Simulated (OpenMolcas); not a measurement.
# [NH3]+ (SMILES [NH3+]), step by step

Wanted: a single-point energy (UHF/pcseg-0), then a single-point energy (CASSCF(3,3)/pcseg-0), then the energy (CASPT2(3,3)/pcseg-0), then the energy (SC-NEVPT2(3,3)/pcseg-0), then a single-point energy (MRCI(3,3)/pcseg-0) of [NH3]+. 

The results are computed with OpenMolcas 26.06.

## 1. The structure to begin with

[NH3]+ has 4 atoms, charge +1, and is taken as a doublet. SMILES: `[NH3+]`. The N1–H2 distance was set to 1.542 Å, away from the relaxed value. At this shape a bond of the SMILES string is far longer than usual.

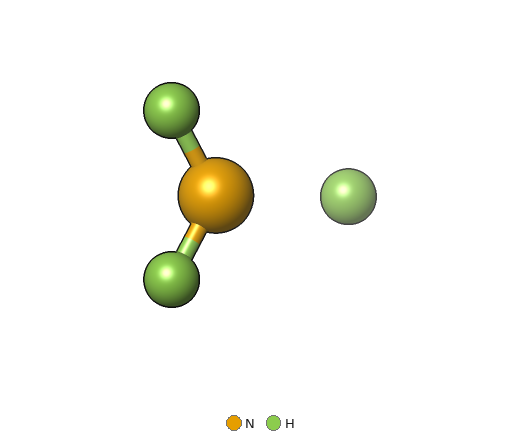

Viewed from a chosen angle; nitrogen amber, hydrogen green.

## 2. A single-point energy at UHF/pcseg-0 (run 1)

File geom.xyz:

```xyz
4

N     -0.255136     0.118143    -0.430139
H      0.510700    -0.238750     0.859300
H     -1.250736    -0.120557    -0.519619
H      0.229344     0.598043    -1.198969
```

File step1.inp:

```
>>> EXPORT MOLCAS_PRINT=2

&GATEWAY
  BasLib=$CurrDir
  Coord=geom.xyz
  Basis=pcseg-0
  Group=NoSym

&SEWARD

&SCF
  UHF
  Charge=1
  Spin=2
  Scramble=0.25
  PrOrbitals=1 1
```

The basis set pcseg-0 is read from a file made from the Basis Set Exchange's data (not shown).

Run with:

```sh
export MOLCAS_MEM=1860
pymolcas step1.inp > step1.log
```

Log:

```text
--- Start Module: gateway ---
[...]
--- Stop Module: gateway /rc=_RC_ALL_IS_WELL_ ---
--- Start Module: seward ---
[...]
      Basis functions           15
--- Stop Module: seward /rc=_RC_ALL_IS_WELL_ ---
--- Start Module: scf ---
[...]
       Convergence after  17 Iterations
[...]
::    Total SCF energy                                -55.6286668835
[...]
      Total spin, S                                     0.5394032663
[...]
      Total electronic charge=    9.000000
      Total            charge=    1.000000
[...]
      Dipole Moment (debye):
      Origin of the operator (angstrom)=   -0.2401    0.1113   -0.4046
                   X=  6.3506E-01               Y= -2.9148E-01               Z=  1.0726E+00           Total=  1.2802E+00
      Center of Charge (angstrom)
[...]
--- Stop Module: scf /rc=_RC_ALL_IS_WELL_ ---
[...]
```

It took 1.9 s on 1 thread of Arm Neoverse V1, shared host; peak memory 0.37 GiB.

## 3. A single-point energy at CASSCF(3,3)/pcseg-0 (run 2)

geom.xyz is that of step 2.

File step2.input:

```
* H3N CASSCF

&GATEWAY
  BasLib
  $CurrDir
  Coord
  geom.xyz
  Basis
  pcseg-0
  Group
  NoSym

&SEWARD

&RASSCF
  FileOrb
  $CurrDir/step1.UnaOrb
  Spin
  2
  Nactel
  3 0 0
  Inactive
  3
  Ras2
  3
  OrbListing
  Nothing
```

The basis set pcseg-0 is read from a file made from the Basis Set Exchange's data (not shown).

Run with:

```sh
export MOLCAS_MEM=1860
pymolcas step2.input > step2.log
```

Log:

```text
--- Start Module: gateway ---
[...]
--- Stop Module: gateway /rc=_RC_ALL_IS_WELL_ ---
--- Start Module: seward ---
[...]
      Basis functions           15
--- Stop Module: seward /rc=_RC_ALL_IS_WELL_ ---
--- Start Module: rasscf ---
[...]
      Number of active orbitals                  3
[...]
      Spin quantum number                      0.5
[...]
      Active orbitals                            3
[...]
      Number of CSFs                             8
[...]
      Number of root(s) required                 1
[...]
      Convergence after  9 iterations
[...]
      printout of CI-coefficients larger than  0.05 for root  1
      energy=     -55.656633
      conf/sym  111     Coeff  Weight
             1  2u0  -0.97938 0.95918
             4  udu  -0.08646 0.00748
             8  0u2  -0.17564 0.03085
      Natural orbitals and occupation numbers for root  1
      sym 1:   1.928332   1.000000   0.071668
      ************************************************************************************************************************
      *                                                    Final results                                                     *
[...]
::    RASSCF root number  1 Total energy:    -55.65663297
[...]
      Total electronic charge=    9.000000
      Total            charge=    1.000000
[...]
      Dipole Moment (debye):
      Origin of the operator (angstrom)=   -0.2401    0.1113   -0.4046
                   X=  4.2973E-01               Y= -1.9578E-01               Z=  7.2699E-01           Total=  8.6690E-01
      Center of Charge (angstrom)
[...]
--- Stop Module: rasscf /rc=_RC_ALL_IS_WELL_ ---
[...]
```

It took 1.8 s on 1 thread of Arm Neoverse V1, shared host; peak memory 0.37 GiB.

## 4. The energy at CASPT2(3,3)/pcseg-0 (run 3)

geom.xyz is that of step 3.

File step3.input:

```
&GATEWAY
 BASLIB=$CurrDir
 COORD=geom.xyz
 BASIS=pcseg-0
 GROUP=NoSym

&SEWARD

&RASSCF
 FILEORB=$CurrDir/step2.RasOrb
 SPIN=2
 NACTEL=3 0 0
 INACTIVE=3
 RAS2=3
 ORBLISTING=Nothing

&CASPT2
 IMAGINARY=0.1
 FROZEN=1
```

The basis set pcseg-0 is read from a file made from the Basis Set Exchange's data (not shown).

Run with:

```sh
export MOLCAS_MEM=1860
pymolcas step3.input > step3.log
```

Log:

```text
--- Start Module: gateway ---
[...]
--- Stop Module: gateway /rc=_RC_ALL_IS_WELL_ ---
[...]
      Basis functions           15
[...]
--- Start Module: rasscf ---
[...]
      Number of active orbitals                  3
[...]
      Spin quantum number                      0.5
[...]
      Active orbitals                            3
[...]
      Number of CSFs                             8
[...]
      Number of root(s) required                 1
[...]
      Convergence after  4 iterations
[...]
      printout of CI-coefficients larger than  0.05 for root  1
      energy=     -55.656633
      conf/sym  111     Coeff  Weight
             1  2u0  -0.97938 0.95918
             4  udu  -0.08646 0.00748
             8  0u2  -0.17564 0.03085
      Natural orbitals and occupation numbers for root  1
      sym 1:   1.928331   1.000000   0.071669
      ************************************************************************************************************************
      *                                                    Final results                                                     *
[...]
::    RASSCF root number  1 Total energy:    -55.65663297
[...]
      Total electronic charge=    9.000000
      Total            charge=    1.000000
[...]
      Dipole Moment (debye):
      Origin of the operator (angstrom)=   -0.2401    0.1113   -0.4046
                   X=  4.2972E-01               Y= -1.9577E-01               Z=  7.2698E-01           Total=  8.6688E-01
      Center of Charge (angstrom)
[...]
--- Stop Module: rasscf /rc=_RC_ALL_IS_WELL_ ---
--- Start Module: caspt2 ---
[...]
      E2 (Variational):          -0.0765363034
      Total energy:             -55.7331692729
[...]
      Reference weight:           0.97628
[...]
::    CASPT2 Root  1     Total energy:    -55.73316927
[...]
--- Stop Module: caspt2 /rc=_RC_ALL_IS_WELL_ ---
[...]
```

Run time: 1.8 s. Hardware: 1 thread of Arm Neoverse V1, shared host; peak memory 0.37 GiB.

## 5. A single-point energy at SC-NEVPT2(3,3)/pcseg-0 (run 4)

geom.xyz is that of step 4.

File step4.inp:

```
* H3N NEVPT2
>>> EXPORT MOLCAS_PRINT=2

&GATEWAY
  BasLib=$CurrDir
  Coord=geom.xyz
  Basis=pcseg-0
  Group=NoSym

&SEWARD

&RASSCF
  FileOrb=$CurrDir/step2.RasOrb
  Spin=2
  Nactel=3 0 0
  Inactive=3
  Ras2=3
  OrbListing=Nothing

&CASPT2
  SC-NEVPT2
  Frozen=1
```

The basis set pcseg-0 is read from a file made from the Basis Set Exchange's data (not shown).

Run with:

```sh
export MOLCAS_MEM=1860
pymolcas step4.inp > step4.log
```

Log:

```text
--- Start Module: gateway ---
[...]
--- Stop Module: gateway /rc=_RC_ALL_IS_WELL_ ---
[...]
      Basis functions           15
[...]
--- Start Module: rasscf ---
[...]
      Number of active orbitals                  3
[...]
      Spin quantum number                      0.5
[...]
      Active orbitals                            3
[...]
      Number of CSFs                             8
[...]
      Number of root(s) required                 1
[...]
      Convergence after  4 iterations
[...]
      printout of CI-coefficients larger than  0.05 for root  1
      energy=     -55.656633
      conf/sym  111     Coeff  Weight
             1  2u0  -0.97938 0.95918
             4  udu  -0.08646 0.00748
             8  0u2  -0.17564 0.03085
      Natural orbitals and occupation numbers for root  1
      sym 1:   1.928331   1.000000   0.071669
      ************************************************************************************************************************
      *                                                    Final results                                                     *
[...]
::    RASSCF root number  1 Total energy:    -55.65663297
[...]
      Total electronic charge=    9.000000
      Total            charge=    1.000000
[...]
      Dipole Moment (debye):
      Origin of the operator (angstrom)=   -0.2401    0.1113   -0.4046
                   X=  4.2972E-01               Y= -1.9577E-01               Z=  7.2698E-01           Total=  8.6688E-01
      Center of Charge (angstrom)
[...]
--- Stop Module: rasscf /rc=_RC_ALL_IS_WELL_ ---
--- Start Module: caspt2 ---
[...]
      E2 (Variational):          -0.0774029250
[...]
      E2 (Variational):          -0.0770619147
      Total energy:             -55.7336948842
[...]
      Reference weight:           0.97551
[...]
::    SC-NEVPT2 Root  1     Total energy:    -55.73369488
[...]
```

It took 1.8 s on 1 thread of Arm Neoverse V1, shared host; peak memory 0.37 GiB.

## 6. A single-point energy at MRCI(3,3)/pcseg-0 (run 5)

geom.xyz is that of step 5.

File step5.input:

```
* H3N MRCI
>>> EXPORT MOLCAS_PRINT=2

&GATEWAY
 BasLib
 $CurrDir
 Coord
 geom.xyz
 Basis
 pcseg-0
 Group
 NoSym

&SEWARD

&RASSCF
 FileOrb
 $CurrDir/step2.RasOrb
 Spin
 2
 Nactel
 3 0 0
 Inactive
 3
 Ras2
 3
 OrbListing
 Nothing

&MOTRA
 LumOrb
 Frozen
 1

&GUGA
 Electrons
 7
 Spin
 2
 Inactive
 2
 Active
 3
 CIAll
 1

&MRCI
 SDCI
```

The basis set pcseg-0 is read from a file made from the Basis Set Exchange's data (not shown).

Run with:

```sh
export MOLCAS_MEM=1860
pymolcas step5.input > step5.log
```

Log:

```text
--- Start Module: gateway ---
[...]
--- Stop Module: gateway /rc=_RC_ALL_IS_WELL_ ---
[...]
      Basis functions           15
[...]
      Number of active orbitals                  3
[...]
      Spin quantum number                      0.5
[...]
      Active orbitals                            3
[...]
      Number of CSFs                             8
[...]
      Number of root(s) required                 1
[...]
      Convergence after  4 iterations
[...]
      printout of CI-coefficients larger than  0.05 for root  1
      energy=     -55.656633
      conf/sym  111     Coeff  Weight
             1  2u0  -0.97938 0.95918
             4  udu  -0.08646 0.00748
             8  0u2  -0.17564 0.03085
      Natural orbitals and occupation numbers for root  1
      sym 1:   1.928331   1.000000   0.071669
      ************************************************************************************************************************
      *                                                    Final results                                                     *
[...]
::    RASSCF root number  1 Total energy:    -55.65663297
[...]
      Dipole Moment (debye):
      Origin of the operator (angstrom)=   -0.2401    0.1113   -0.4046
                   X=  4.2972E-01               Y= -1.9577E-01               Z=  7.2698E-01           Total=  8.6688E-01
      Center of Charge (angstrom)
[...]
--- Start Module: guga ---
[...]
       (But an ACPF correction will be computed)
       USE THE DEFAULT ACPF G-VALUE GFAC=  0.28571428571428570
[...]
                      CI ENERGY:   -55.74428760
[...]
                ACPF CORRECTION:    -0.00220722
[...]
      Total electronic charge=    9.000000
      Total            charge=    1.000000
[...]
     ACPF CORRECTION:     -0.00220722
[...]
  CI State   1     Total energy:    -55.74428760     QDav:     -0.00312154     QACPF:     -0.00220722
[...]
```

It took 1.9 s on 1 thread of Arm Neoverse V1, shared host; peak memory 0.37 GiB.

## 7. Results

| quantity | value |
| --- | --- |
| run 1, UHF/pcseg-0: total energy | -55.62867 Eh |
| run 1, UHF/pcseg-0: HOMO energy (highest over α and β) | -23.31 eV |
| run 1, UHF/pcseg-0: LUMO energy (lowest over α and β) | -5.43 eV |
| run 1, UHF/pcseg-0: ⟨S²⟩ | 0.830 |
| run 2, CASSCF(3,3)/pcseg-0: total energy | -55.65663 Eh |
| run 3, CASPT2(3,3)/pcseg-0: total energy | -55.73317 Eh |
| run 4, SC-NEVPT2(3,3)/pcseg-0: total energy | -55.73369 Eh |
| run 5, MRCI(3,3)/pcseg-0: total energy | -55.74429 Eh |

**Reading.** Mulliken charges (run 1, UHF/pcseg-0) run from -0.46 on N1 to +0.52 on H2; they depend strongly on the basis. Mulliken charges (run 3, CASPT2(3,3)/pcseg-0) of the CASSCF density run from -0.40 on N1 to +0.47 on H3; they depend strongly on the basis.
